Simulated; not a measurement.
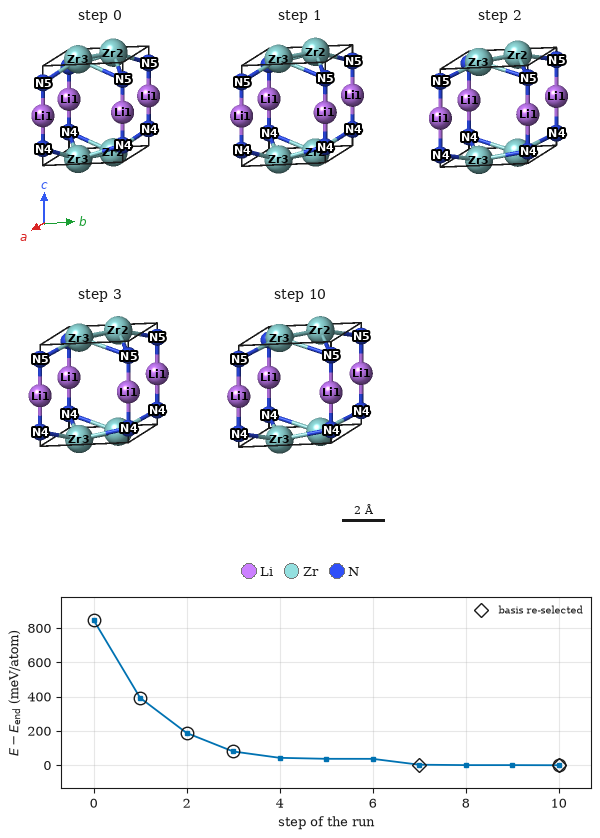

Frames of a relaxation of a crystal of LiZr$_{2}$N$_{2}$ (a generated structure, set up in P6/mmm) (coarse preliminary run), marked on the history of the run. The picture is a ball-and-stick view of the cell of the calculation, seen slightly off an axis.

All numbers below come from an electronic-structure code, DFT PBE, scalar-relativistic, plane waves, PAW. Set-up: plane-wave cutoff 420 eV; k-point mesh 6 × 6 × 4; occupations gaussian; smearing width 0.1 eV; no spin polarisation; cell and atoms relaxed; force threshold 0.04 eV/Å; at most 70 steps.

Describe the path.

Over 8 accepted moves (10 points after the start) the energy falls by 848 meV per atom. Largest force component: 4.5 eV/Å at the start, 0.0043 eV/Å at the end. The pressure goes from 47.96 to 0.00 GPa. At 2 points the geometry stayed and the basis and grid were re-selected for the new cell (energy shift of 34.2 meV per atom at most each time). The largest moves relative to the cell, 0.18 Å, are those of N4 and N5. N4 goes along −c. Zr and Li stay in place. The drawn cell changes as follows: a = b 3.873 → 4.482 Å (+15.7 %), c 4.862 → 4.952 Å (+1.8 %); the volume changes by +36.4 %. Some distances before and after: Zr2–Zr3 2.236 → 2.588 Å, N4–N5 1.648 → 1.312 Å, Zr2–N4 2.383 → 2.670 Å, Li1–N4 1.607 → 1.820 Å. The space group stays P6/mmm (No. 191). From step 0 to 1: N atoms move most (0.05 Å), volume +11.1 %, energy −454 meV per atom. From step 1 to 2: N atoms move most (0.17 Å), volume +6.7 %, energy −205 meV per atom. From step 2 to 3: N atoms move most (0.08 Å), volume +5.3 %, energy −108 meV per atom. From step 3 to 10: N atoms move most (0.04 Å), volume +9.3 %, energy −80.4 meV per atom.

```tsv
step	E − E(0), meV/atom	largest force component, eV/Å	pressure, GPa	volume, Å³/atom	note
0	0.00	4.5094	47.96	12.630	
1	-454.32	4.5664	22.53	14.026	
2	-659.26	7.6799	19.35	14.973	
3	-767.20	1.9444	5.35	15.769	
4	-804.31	1.3205	0.32	16.558	
5	-810.13	0.0826	-0.15	16.782	
6	-810.31	0.0136	-0.04	16.791	
7	-844.50	0.0172	2.00	16.791	same geometry, new basis
8	-846.88	0.0447	0.55	17.109	
9	-846.91	0.0035	0.00	17.231	
10	-847.58	0.0043	0.00	17.231	same geometry, new basis
```

Time and hardware: the PBE cell relaxation behind this (5 atoms in its input) took 34 s on one thread of Arm Neoverse V1, with a peak memory of 0.36 GiB. Launch command: `dft run input.yaml --threads 1 --pin off --max-ram 2560MiB --backend cpu --events-out ev --progress --plain --runs-dir out`. The host was shared, so the time is rough. The program was a development build.
